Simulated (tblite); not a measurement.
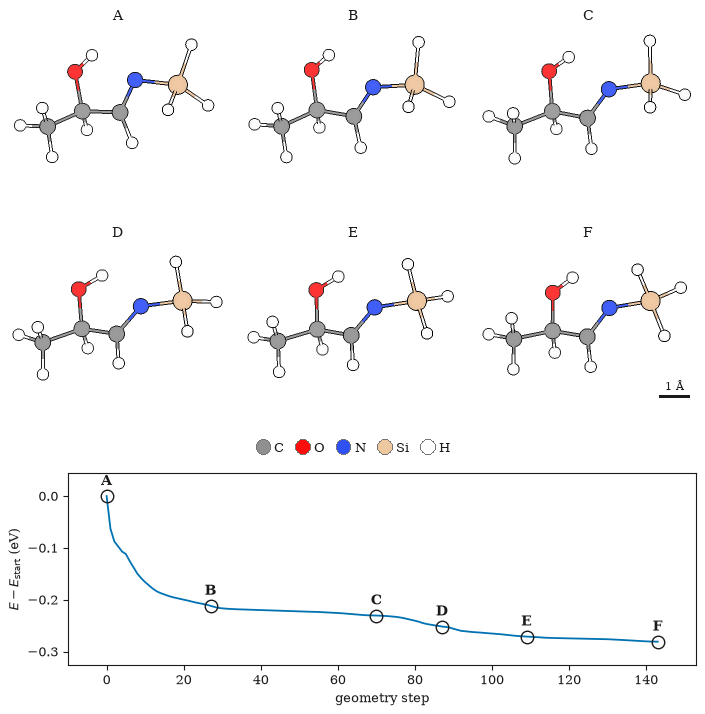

Frames of a relaxation of C₃H₉NOSi, marked on the history of the run. Style: ball-and-stick. Shown at a tilt.

Computed with GFN2-xTB geometry optimisation, gas phase (tblite). 

### What happens along the run?

After 143 geometry steps the energy has fallen by 0.281 eV. The largest move after the best rigid fit is that of an H atom, 1.18 Å. By element the largest moves are H 1.18 Å, N 0.40 Å, O 0.31 Å, C 0.28 Å, Si 0.10 Å. Among the contacts that change: C–N 1.284 → 1.251 Å, H–Si 1.488 → 1.461 Å, C–C 1.528 → 1.503 Å, C–H 1.120 → 1.096 Å. Bond angles that change, for instance: C–N–Si 116.2° → 135.3°, N–Si–H 107.7° → 116.3°, N–Si–H 109.3° → 102.7°. Among other motions, groups turn about N–Si by about 60°. From step 0 to 27: an H atom moves most (0.32 Å), energy −0.212 eV. From step 27 to 70: an H atom moves most (0.36 Å), energy −0.019 eV. From step 70 to 87: an H atom moves most (0.40 Å), energy −0.021 eV. From step 87 to 109: an H atom moves most (0.24 Å), energy −0.019 eV. From step 109 to 143: an H atom moves most (0.31 Å), energy −0.010 eV.

| step | E − E(0), eV |
| --- | --- |
| 0 | 0.0000 |
| 1 | -0.0630 |
| 2 | -0.0875 |
| 3 | -0.0973 |
| 4 | -0.1069 |
| 5 | -0.1119 |
| 6 | -0.1255 |
| 7 | -0.1379 |
| 8 | -0.1499 |
| 9 | -0.1586 |
| 10 | -0.1661 |
| 17 | -0.1947 |
| 24 | -0.2066 |
| 31 | -0.2172 |
| 38 | -0.2194 |
| 45 | -0.2214 |
| 52 | -0.2229 |
| 59 | -0.2250 |
| 66 | -0.2292 |
| 73 | -0.2316 |
| 80 | -0.2404 |
| 87 | -0.2517 |
| 94 | -0.2616 |
| 101 | -0.2658 |
| 108 | -0.2706 |
| 115 | -0.2736 |
| 122 | -0.2749 |
| 129 | -0.2759 |
| 136 | -0.2785 |
| 143 | -0.2809 |

Run time: the GFN2-xTB geometry optimisation behind this (15 atoms in its input) took 1.3 s on one thread of Arm Neoverse N1, with a peak memory of 0.18 GiB. The host was shared with other jobs.
